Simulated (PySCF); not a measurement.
**Run report: MoCl3, frequency calculation**

- system: MoCl3, multiplicity 2
- method: UKS-based PBE0, Mo def2-TZVP with ECP28, Cl def2-TZVP; non-relativistic Hamiltonian with a scalar-relativistic core potential; density fitting (PySCF 2.14.0)

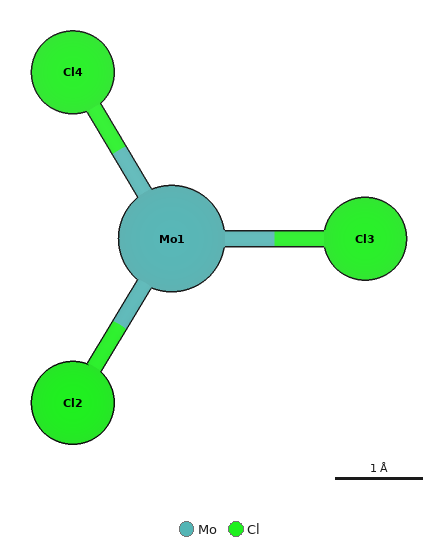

The structure (ball-and-stick view, seen on its broad side; atoms are numbered from 1 in the order of the input). Sticks mark near contacts.

### The input
```python
from pyscf import gto, scf, dft
mol = gto.M(atom='''
Mo    -0.004757     0.008226    -0.032837
Cl     2.221812    -0.022403     0.030349
Cl    -1.116997     1.934710     0.030485
Cl    -1.091497    -1.935340     0.031103''',
    basis={'Mo': 'def2-TZVP', 'Cl': 'def2-TZVP'},
    ecp={'Mo': 'def2-TZVP'},
    charge=0, spin=1)
mf = dft.UKS(mol, xc='PBE0')
mf.grids.atom_grid = (75, 302)
aux = {'Mo': 'def2-universal-JKFIT', 'Cl': 'def2-universal-JKFIT'}
mf = mf.density_fit(auxbasis=aux)
mf.conv_tol = 1e-09
mf.diis_space = 10
mf.max_cycle = 60
mf.verbose = 4
mf.kernel()
```

The script is an equivalent of the set-up of the self-consistent field. The run itself was carried out by a driver, which started from the orbitals of the step before it where there was one and computed the further properties.

Command:
```bash
OMP_NUM_THREADS=4 python axn.py task.json out
```

### The program's output
```
init E= -1448.49922970107
  alpha nocc = 33  HOMO = -0.256159815949199  LUMO = -0.106567410148782
  beta  nocc = 32  HOMO = -0.2536160821289  LUMO = -0.110284353468244
  HOMO = -0.253616082129  LUMO = -0.110284353468  gap/eV = 3.90025
cycle= 1 E= -1448.49922973119  delta_E= -3.01e-08  |g|= 6.58e-05  |ddm|= 0.000346
  alpha nocc = 33  HOMO = -0.256165484575866  LUMO = -0.106573906698317
  beta  nocc = 32  HOMO = -0.253622463503376  LUMO = -0.1102908084197
  HOMO = -0.253622463503  LUMO = -0.11029080842  gap/eV = 3.90025
cycle= 2 E= -1448.49922973157  delta_E= -3.84e-10  |g|= 7.91e-05  |ddm|= 0.000126
  alpha nocc = 33  HOMO = -0.256159029823249  LUMO = -0.106566530475659
  beta  nocc = 32  HOMO = -0.253615255802742  LUMO = -0.110283461082338
  HOMO = -0.253615255803  LUMO = -0.110283461082  gap/eV = 3.90026
cycle= 3 E= -1448.49922973451  delta_E= -2.94e-09  |g|= 2.32e-05  |ddm|= 6.45e-05
  alpha nocc = 33  HOMO = -0.256162274969295  LUMO = -0.106570231821642
  beta  nocc = 32  HOMO = -0.253618859557221  LUMO = -0.110287111782574
  HOMO = -0.253618859557  LUMO = -0.110287111783  gap/eV = 3.90026
cycle= 4 E= -1448.49922973477  delta_E= -2.61e-10  |g|= 7.88e-06  |ddm|= 2.04e-05
  alpha nocc = 33  HOMO = -0.256161184315515  LUMO = -0.10656899593806
  beta  nocc = 32  HOMO = -0.253617670474043  LUMO = -0.110285876326613
  HOMO = -0.253617670474  LUMO = -0.110285876327  gap/eV = 3.90026
cycle= 5 E= -1448.49922973481  delta_E= -3.77e-11  |g|= 4.19e-06  |ddm|= 1.02e-05
  alpha nocc = 33  HOMO = -0.256162068757367  LUMO = -0.106570001042574
  beta  nocc = 32  HOMO = -0.253618651761357  LUMO = -0.110286840972428
  HOMO = -0.253618651761  LUMO = -0.110286840972  gap/eV = 3.90026
Extra cycle  E= -1448.4992297348  delta_E= 9.55e-12  |g|= 7.11e-06  |ddm|= 1.03e-05
converged SCF energy = -1448.4992297348  <S^2> = 1.7274857  2S+1 = 2.8124621
```

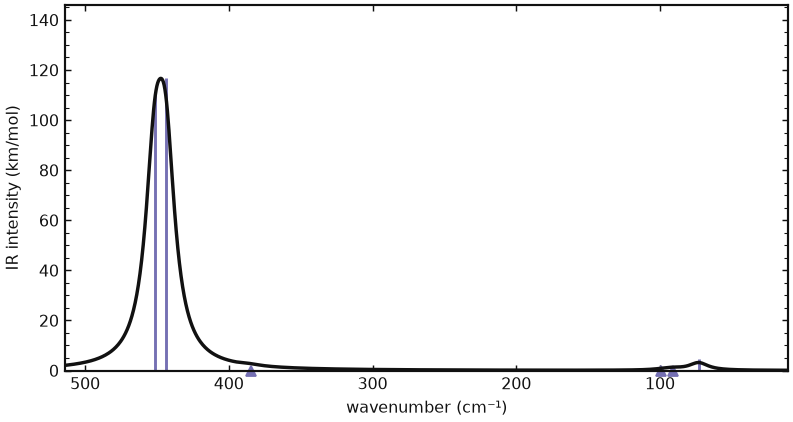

Harmonic infrared spectrum, unscaled: sticks (degenerate modes added up, dark ones marked on the axis) with a Lorentzian envelope of 16 cm⁻¹ full width, scaled to the tallest stick. 6 modes from 73 to 452 cm⁻¹, none imaginary. The strongest line is at 444 cm⁻¹ (117 km/mol). All modes, in cm⁻¹ (km/mol): 73 (4.8), 91 (1.1), 99 (0.3), 385 (0.7), 444 (117), 452 (111).

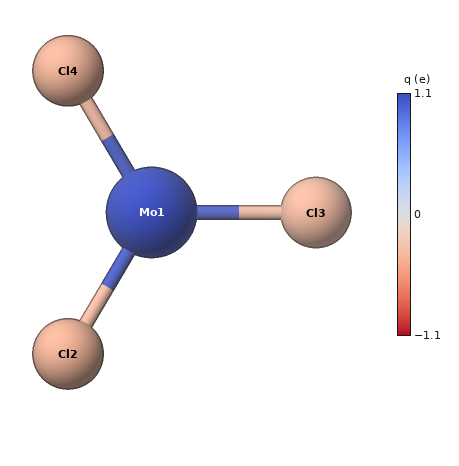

Mulliken charges, as the colour of each atom (ball-and-stick view, seen on its broad side; atoms are numbered from 1 in the order of the input). By element: Mo +1.06 and Cl −0.35 e.

### Summary

| quantity | value |
| --- | --- |
| outcome | converged |
| total energy | −1448.499230 hartree |
| ⟨S²⟩ | 1.727 |
| zero-point energy | 0.003517 hartree |
| dipole moment | 0.21 D |
| wavenumbers, lowest and highest | 73 and 452 cm⁻¹ |
| hardware | 4 threads of Arm Neoverse V2, 24 GiB of memory available, shared host |
| wall time | 4.3 min (CPU time 14 min) |
| peak memory | 1.6 GiB |

### Remarks

Checks after the run noted: spin contamination. ⟨S²⟩ is 1.73 against 0.75 for a pure state: the solution is spin-contaminated.
